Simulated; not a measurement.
```xyz
4
Lattice="0.0000 -2.8710 -2.8710 0.0000 -2.8710 2.8710 -5.7420 0.0000 0.0000" Properties=species:S:1:pos:R:3 pbc="T T T"
W     0.0000    0.0000    0.0000
Se   -2.8710    0.0000    0.0000
W    -2.8710   -2.8710    0.0000
Se    0.0000   -2.8710    0.0000
```

Space group Fm-3m (the run itself found P4/mmm); started from the rock salt prototype, which need not be the ambient phase; Hubbard U of 6.2 eV on W d only; the program warned that a lower state may break the symmetry; spin-polarised.

All numbers below come from DFT PBE+U, scalar-relativistic, plane waves, PAW.

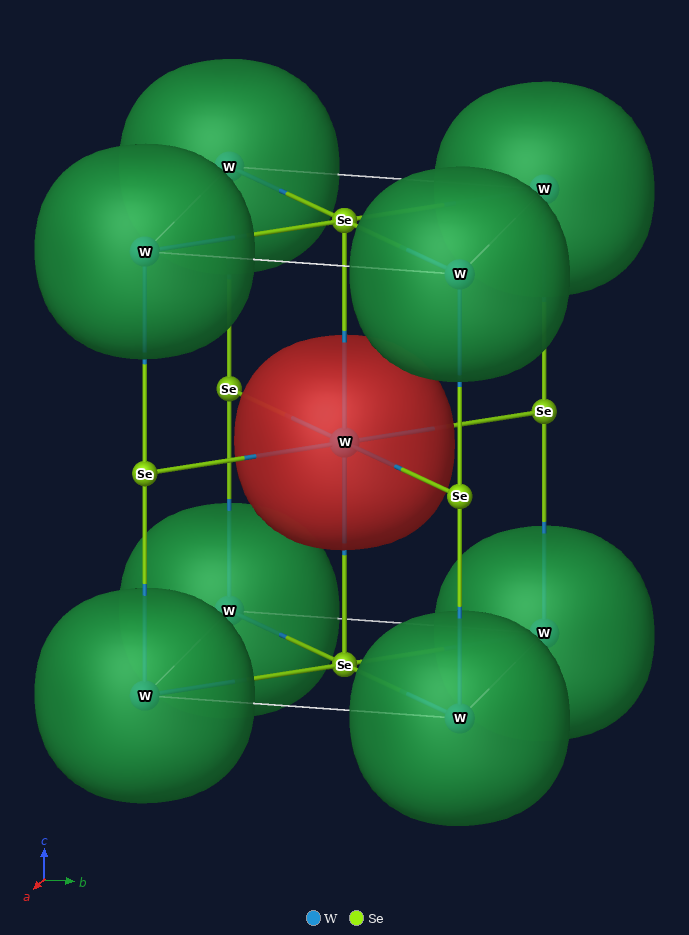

WSe. Isosurfaces of the magnetisation density (up minus down) at +0.1 (green) and −0.1 e/Å³ (red), seen slightly off an axis. Sticks mark near contacts.

Question: Which atoms carry the moments, and with what signs?

Answer: The largest spin moments sit on W: +3.1 μB and −3.1 μB in one cell of 4 atoms, with smaller moments on other sites: Se (±0.09 μB): antiferromagnetic in this solution, which needn't be the ground state, with some nearest magnetic neighbours parallel and some opposed. The cell of the calculation (4 atoms) carries 0.0 μB of net spin moment.

A run of the PBE+U single point behind this (4 atoms in its input) took 3.8 min of wall time on one thread of Arm Neoverse V2, with a peak memory of 1.8 GiB. The command was `dft run input.yaml --threads 1 --pin off --max-ram 2560MiB --backend cpu --events-out ev --progress --plain --runs-dir out`. The host was shared, so the time is rough. The program was a development build.
